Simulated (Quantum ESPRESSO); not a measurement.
# Match the bands to the compounds

GeS and GeSe in single layers of one structure, both calculated in Quantum ESPRESSO with the PBE functional. They differ in one element alone, S and Se, which stand in one column of the periodic table. Each panel has its zero at its own valence-band top.

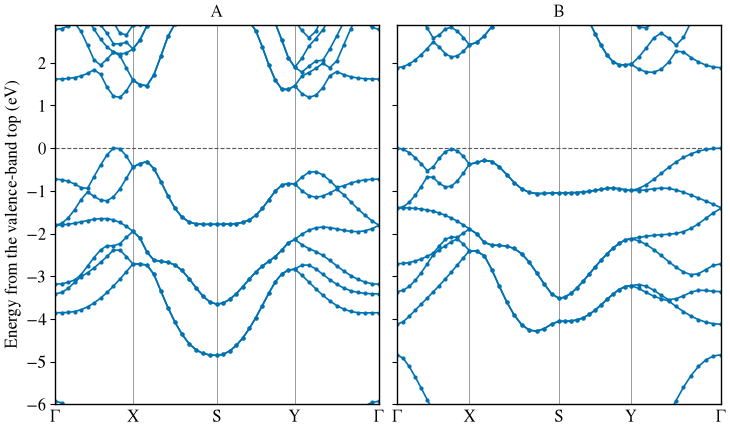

**Which panel shows which compound? The gap falls down the column in these runs.**

A is GeSe and B is GeS.

```
compound  a (Å)  gap on the path (eV)      kind                                     valence top                               conduction bottom
     GeS   4.51                  1.78  indirect                                               Γ  between Y and Γ (about 25 % of the way from Y)
    GeSe   4.29                  1.19  indirect  between X and Γ (about 25 % of the way from X)  between X and Γ (about 17 % of the way from X)
```

Both gaps are indirect on this path. Spin–orbit coupling is left out, which matters most for the heaviest of them.

Wall times in the study that this comes from, which may hold more runs than are used here (Quantum ESPRESSO's pw.x, PBE, 4 atoms, cutoff 40 Ry), on shared hosts:

| run | formula | k-mesh | hardware | wall time |
| --- | --- | --- | --- | --- |
| SCF | GeS | 8×8×1 | 4 MPI ranks of Arm Neoverse V1 | 36 s |
| bands at fixed density | GeS | – | 4 MPI ranks of Arm Neoverse V1 | 40 s |
| SCF | GeSe | 8×8×1 | 4 MPI ranks of Arm Neoverse V2 | 31 s |
| bands at fixed density | GeSe | – | 4 MPI ranks of Arm Neoverse V2 | 51 s |

Each time is that of one step. Some steps read the files of earlier runs, which need not all be listed here.

[This study's Quantum ESPRESSO runs used version 7.5.]
